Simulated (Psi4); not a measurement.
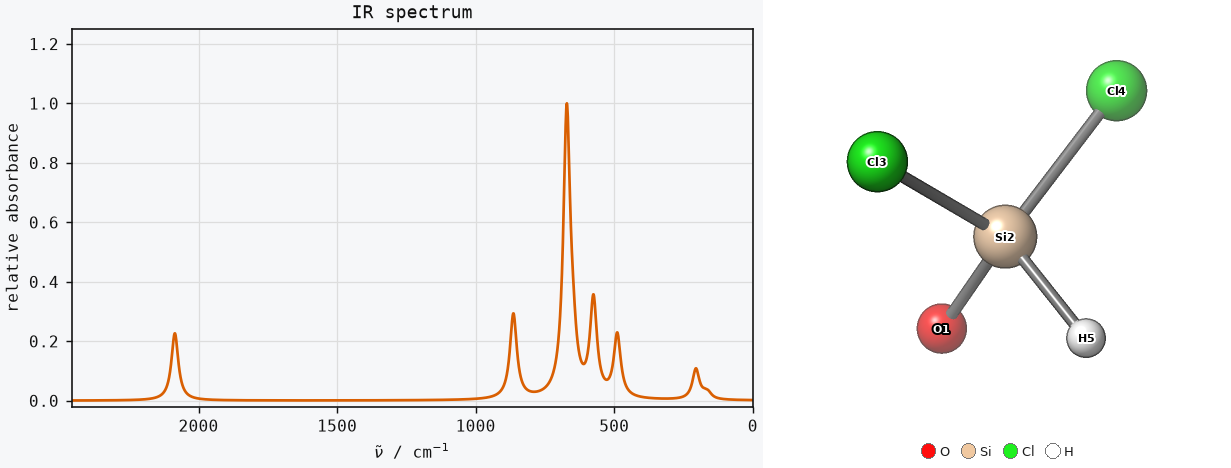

Infrared spectrum of SiHOCl₂, SMILES [O][SiH](Cl)Cl, doublet. Unscaled harmonic wavenumbers and double-harmonic intensities, PBE/def2-SVP (dispersion D3(BJ)) in Psi4 1.11, at a geometry relaxed at this level, isolated molecule. Lorentzian lines of 30 cm⁻¹ full width. Close modes add up in the curve.

> Which lines are the most intense?

671.2 cm⁻¹ (175.4 km/mol), 574.9 cm⁻¹ (59.5 km/mol) and 863.8 cm⁻¹ (52.6 km/mol).

> List the modes.

```tsv
cm⁻¹	km/mol
160.6	3.2
174.2	1.9
205.1	18.9
489.0	39.0
574.9	59.5
648.8	20.6
671.2	175.4
863.8	52.6
2085.5	41.6
```

Caveats: double-zeta basis.

Run time: the Psi4 run behind this (5 atoms in its input) took 4 min (wall time) on one thread of AMD EPYC 7R43 (Zen 3). Command: `psi4 job.in job.out -n 1`. The host was shared with other jobs, which can slow a run.
